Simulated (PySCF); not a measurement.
**C8H12CeO8: single-point calculation**

C8H12CeO8 (Ce(MeCOO)4), computed with RKS TPSS, Ce lcecp-2-SVP with ECP46, O def2-SVP, C def2-SVP, H def2-SVP; non-relativistic Hamiltonian with a scalar-relativistic core potential; density fitting (PySCF 2.14.0).

It belongs to a series of runs on one base structure; here: finer grid at the relaxed geometry.

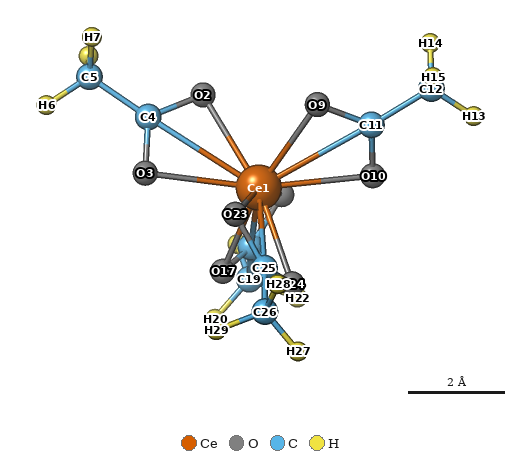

Figure 1. The structure (ball-and-stick view, seen at a tilt; atoms are numbered from 1 in the order of the input). Sticks mark near contacts.

The input
```python
mol = gto.M(atom='''
Ce    -0.00000    -0.00000     0.02446
O      1.45182     0.34714     1.87616
O      1.46128     1.89237     0.30158
C      1.89173     1.47093     1.43044
C      2.87587     2.27226     2.23784
H      3.26690     3.11391     1.64878
H      2.36404     2.65411     3.13882
H      3.69343     1.61589     2.57926
O     -1.45182    -0.34714     1.87616
O     -1.46128    -1.89237     0.30158
C     -1.89173    -1.47093     1.43044
C     -2.87587    -2.27226     2.23784
H     -3.26690    -3.11391     1.64878
H     -2.36404    -2.65411     3.13882
H     -3.69343    -1.61589     2.57926
O      1.44658    -1.85466    -0.33132
O      1.46031    -0.27724    -1.87341
C      1.89059    -1.40584    -1.45235
C      2.88003    -2.21031    -2.25038
H      3.27658    -1.61833    -3.08682
H      3.69277    -2.55585    -1.59089
H      2.36973    -3.10858    -2.63993
O     -1.44658     1.85466    -0.33132
O     -1.46031     0.27724    -1.87341
C     -1.89059     1.40584    -1.45235
C     -2.88003     2.21031    -2.25038
H     -3.27658     1.61833    -3.08682
H     -3.69277     2.55585    -1.59089
H     -2.36973     3.10858    -2.63993''',
    basis={'Ce': 'lcecp-2-SVP', 'O': 'def2-SVP', 'C': 'def2-SVP', 'H': 'def2-SVP'},
    ecp={'Ce': 'lcecp-2-SVP'},
    charge=0, spin=0)
mf = dft.RKS(mol, xc='TPSS')
mf.grids.atom_grid = (75, 302)  # f atoms: at least (60, 302), unpruned
mf = mf.density_fit()  # Ce AutoAux, O def2-universal-JKFIT, C def2-universal-JKFIT, H def2-universal-JKFIT
mf.conv_tol = 1e-09; mf.max_cycle = 55
mf.kernel(dm0)
```

The script is an equivalent of the set-up of the self-consistent field. The run itself was carried out by a driver, which started from the orbitals of the step before it where there was one and computed the further properties.

Hardware: 8 threads of Arm Neoverse V1, 24 GiB of memory available, shared host.

Command:
```bash
OMP_NUM_THREADS=8 python <driver script>
```

What the program printed
```
init E= -952.271611001145
  HOMO = -0.251896239312178  LUMO = -0.10213957790817  gap/eV = 4.07509
cycle= 1 E= -952.271611083906  delta_E= -8.28e-08  |g|= 0.000435  |ddm|= 0.00242
  HOMO = -0.251886068413803  LUMO = -0.102106800331555  gap/eV = 4.07570
cycle= 2 E= -952.271610776469  delta_E= 3.07e-07  |g|= 0.0013  |ddm|= 0.00148
  HOMO = -0.25189490737202  LUMO = -0.102118898036186  gap/eV = 4.07561
cycle= 3 E= -952.271611120287  delta_E= -3.44e-07  |g|= 0.000119  |ddm|= 0.00111
  HOMO = -0.251892311319192  LUMO = -0.102125076700251  gap/eV = 4.07537
cycle= 4 E= -952.271611123486  delta_E= -3.2e-09  |g|= 2.32e-05  |ddm|= 0.000145
  HOMO = -0.251893055271044  LUMO = -0.102126088082682  gap/eV = 4.07537
cycle= 5 E= -952.271611123542  delta_E= -5.59e-11  |g|= 1.57e-05  |ddm|= 3.21e-05
  HOMO = -0.251893708218832  LUMO = -0.102125181248391  gap/eV = 4.07541
Extra cycle  E= -952.271611123082  delta_E= 4.6e-10  |g|= 4.98e-05  |ddm|= 5.6e-05
converged SCF energy = -952.271611123082
```

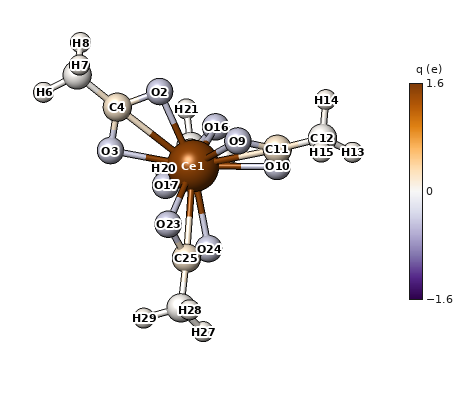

Figure 2. Mulliken charges, as the colour of each atom (ball-and-stick view, seen at a tilt; atoms are numbered from 1 in the order of the input; Mulliken charges depend strongly on the basis). By element: Ce +1.50, O −0.40 to −0.38, C +0.03 to +0.21 and H +0.05 to +0.06 e.

Key numbers

```tsv
quantity	value
outcome	converged
total energy	−952.271611 hartree
HOMO	−6.85 eV
LUMO	−2.78 eV
largest force (length of the vector)	0.015 eV/Å
dipole moment	0.29 D
wall time	47 s (CPU time 6.3 min)
peak memory	4.8 GiB
```
